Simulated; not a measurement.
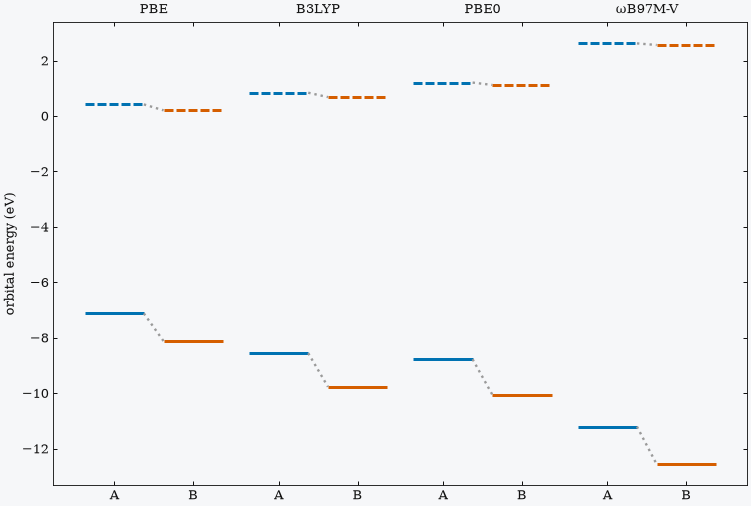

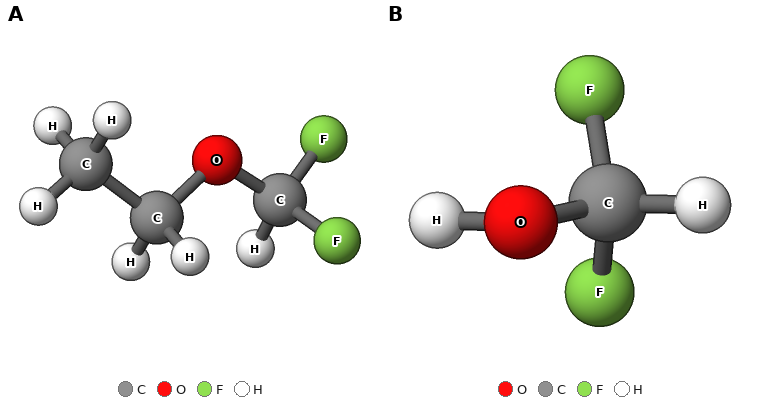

One change: A, C₃H₆F₂O (SMILES CCOC(F)F), becomes B, CH₂F₂O (SMILES OC(F)F). C₂H₅ on O is replaced by H. HOMO (solid) and LUMO (dashed) computed in def2-TZVPP at PBE0-D4/def2-TZVP geometries, both minima by their frequencies, gas phase. Empty levels above zero depend strongly on the basis.

Question: What does the change do to HOMO and LUMO?

Answer: PBE: the HOMO falls by 1.00 eV, the LUMO falls by 0.21 eV, and the separation goes from 7.54 to 8.33 eV. B3LYP: the HOMO falls by 1.21 eV, the LUMO falls by 0.16 eV, and the separation goes from 9.40 to 10.45 eV. PBE0: the HOMO falls by 1.28 eV, the LUMO falls by 0.09 eV, and the separation goes from 9.98 to 11.17 eV. ωB97M-V: the HOMO falls by 1.36 eV, the LUMO falls by 0.06 eV, and the separation goes from 13.82 to 15.13 eV.

Question: Do the functionals agree on the effect?

Answer: They agree on the direction for both levels; the HOMO shift lies between −1.36 and −1.00 eV and the LUMO shift between −0.21 and −0.06 eV, while the separations themselves differ by up to 6.8 eV between functionals.

Caveats: one conformer of each flexible molecule.
